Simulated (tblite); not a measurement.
**Run report: C₅H₁₁AlN₂, nudged elastic band**

- system: C₅H₁₁AlN₂ (Al(IMe)H3)
- method: GFN2-xTB climbing-image nudged elastic band, gas phase (tblite 0.8.0)

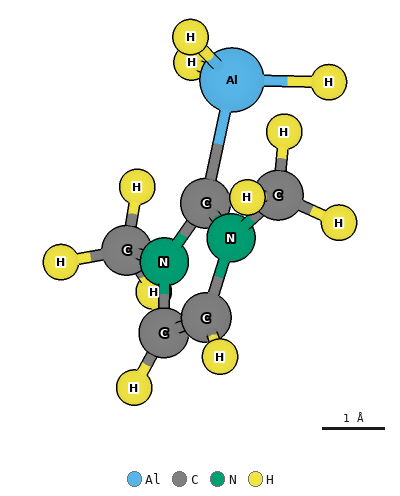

Fig. 1: The input geometry (ball-and-stick view, seen at a tilt). Sticks mark near contacts. Bond lengths as drawn: Al–C 2.10 Å, Al–H 1.58 to 1.59 Å, C–C 1.36 Å, C–H 1.07 to 1.09 Å and C–N 1.34 to 1.44 Å.

### The input
```
{"job": {"xc": "GFN2-xTB", "basis": "xTB", "kind": "neb"}, "charge": 0, "multiplicity": 1}
Al     0.148492    -0.093527    -2.315518
C     -0.000512     0.063252    -0.225173
N     -0.194710     1.097070     0.606214
C     -0.374073     2.453143     0.170781
C     -0.198306     0.670568     1.903136
C      0.000114    -0.672533     1.870946
N      0.118002    -1.017740     0.556723
C      0.330843    -2.342189     0.048873
H     -1.352713     2.825954     0.477654
H      0.398944     3.095562     0.595379
H     -0.302982     2.461426    -0.917176
H     -0.336950     1.334781     2.731723
H      0.065150    -1.385181     2.667848
H      0.442637    -2.264650    -1.032447
H      1.232575    -2.775440     0.484124
H     -0.522006    -2.981539     0.283349
H      1.598003    -0.723493    -2.441563
H     -0.030941     1.374084    -2.868120
H     -1.031401    -1.110286    -2.604223
```

The first line tells a small driver script what to run in tblite; the rest is the geometry in Å.

Run on 1 CPU thread, shared host.

Run as:
```bash
OMP_NUM_THREADS=1 python <driver script> task.json out
```

### The program's output
```
image   E - E0 / eV
  0       0.0000
  1       0.0116
  2       0.0283
  3       0.0256
  4       0.0189
  5       0.0060
  6      -0.0000
```

### Summary

- outcome: converged
- forward barrier: 0.028 eV
- wall time: 2.8 s
- peak memory: 0.19 GiB

Hardware: one thread of Arm Neoverse N1. The machine was shared with other jobs.
